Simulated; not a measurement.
# CH4BClO: what the fields show

Input

```
crystal:
  periodic: [false, false, false]
  atoms:
    - { symbol: B, position_ang: [0.306091, 1.102761, 0.176586] }
    - { symbol: O, position_ang: [-0.590002, -1.324034, 1.230057] }
    - { symbol: C, position_ang: [0.374902, 0.457666, -1.056126] }
    - { symbol: H, position_ang: [0.113968, -1.254669, 0.5667] }
    - { symbol: Cl, position_ang: [0.368407, 2.023638, 1.587655] }
    - { symbol: H, position_ang: [-1.375548, -1.499609, 0.701412] }
    - { symbol: H, position_ang: [1.052932, 0.864741, -1.816044] }
    - { symbol: H, position_ang: [-0.250748, -0.370494, -1.39034] }
basis:
  gaussian: { orbitals: def2-SVP }
hamiltonian:
  xc: pbe0
relax:
  f_tol: 0.03
  max_steps: 50
output:
  orbitals: {}
```

Command:

```sh
dft run input.yaml --threads 2 --pin off --max-ram 3072MiB --backend cpu --events-out ev --progress --plain --runs-dir out
```

The fields are those of the run's last geometry, not of the input's.

The calculation used RKS PBE0/def2-SVP.

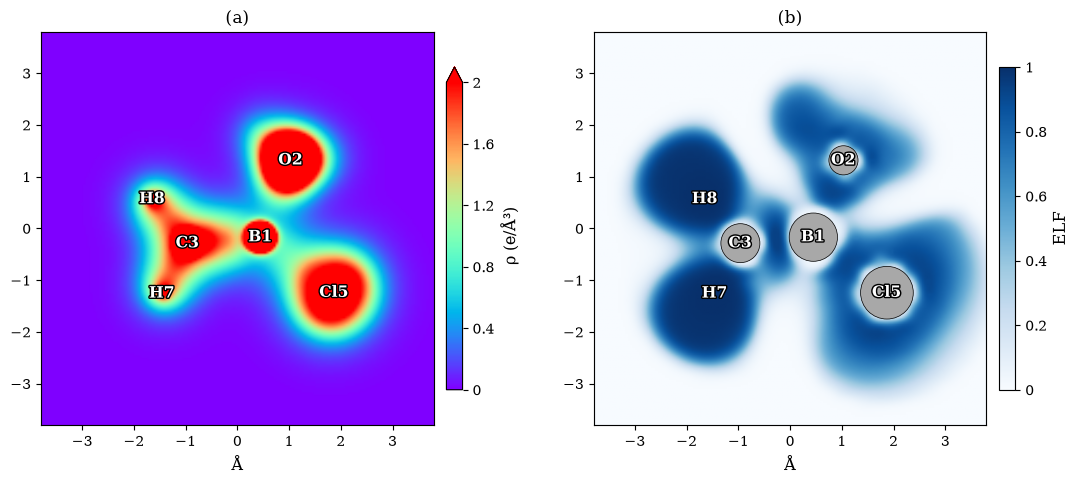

Figure 1. (a) total electron density; (b) ELF on the plane of atoms B1, C3 and H8. Grey discs cover the atomic cores in the ELF map.

> What do the fields say about this system?

- The plane passes through B, O, C, Cl and H nuclei.
- C–B (1.42 Å): the density is about 1.7 e/Å³ at the midpoint; the ELF peaks at about 0.95 between the atoms; localised, covalent bonding.
- B–O (1.60 Å): ρ is about 1.1 e/Å³ halfway; the ELF peaks at about 0.90 between the atoms: a shared but strongly polarised pair.
- B–Cl (1.78 Å): the density is about 1.3 e/Å³ at the midpoint; the ELF peaks at about 0.90 between the atoms; a polar covalent bond.
- C–H (1.09 Å): the density is about 1.9 e/Å³ at the midpoint; the ELF climbs to about 1 towards the hydrogen, as it does in any bond to H (an ordinary covalent bond to hydrogen).
- The ELF also peaks beside Cl5, away from the bonds: lone-pair regions.

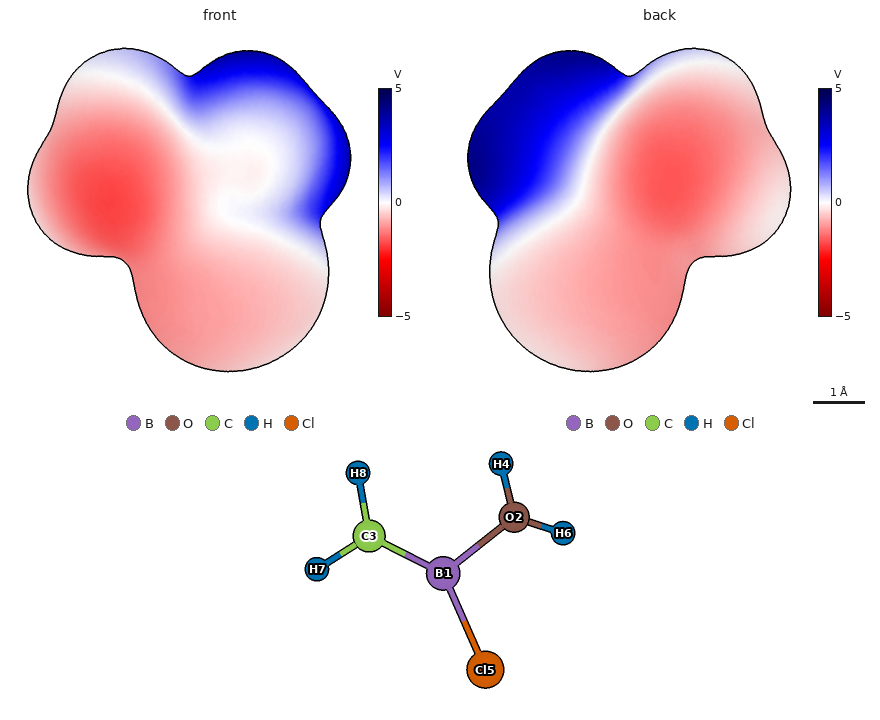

Figure 2. The molecular electrostatic potential painted on the density surface at 0.002 e/bohr³, seen from the front and from behind; red is negative and blue positive. The bare structure is drawn below in the same view.

> Which sites attract a positive test charge, and which a negative one?

A positive charge is drawn to the negative regions and a negative charge to the positive ones. The most negative region (about −1.8 V) lies over the π face of C3, the most positive (about +4.1 V) over H4 and H6.

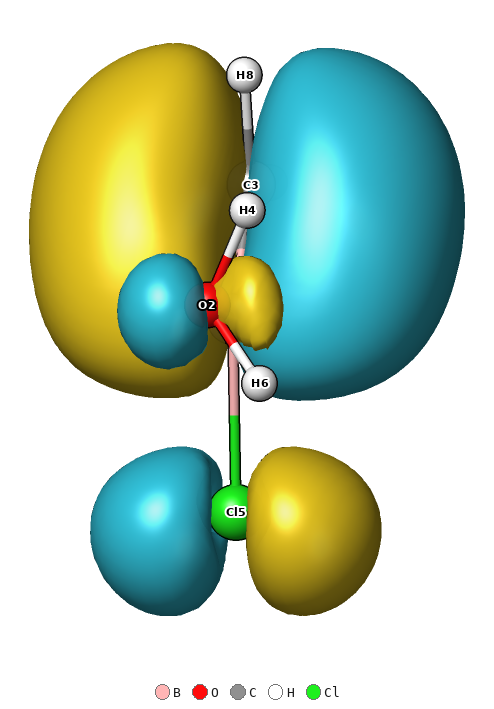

Figure 3. The HOMO at ±0.08 Å⁻³ᐟ² (yellow and cyan are the two phases), seen at an oblique angle.

> Describe this orbital and give its energy.

It lies mainly on C3 (about 50 %), B1 (about 30 %) and Cl5 (about 10 %); π-bonding across C3–B1. Its energy is −5.24 eV.

Run time: the PBE0/def2-SVP relaxation behind this (8 atoms in its input) took 23 s of wall time on 2 threads of Intel Xeon 6975P-C (Granite Rapids), with a peak memory of 0.16 GiB. The host was shared, and the program was a development build.
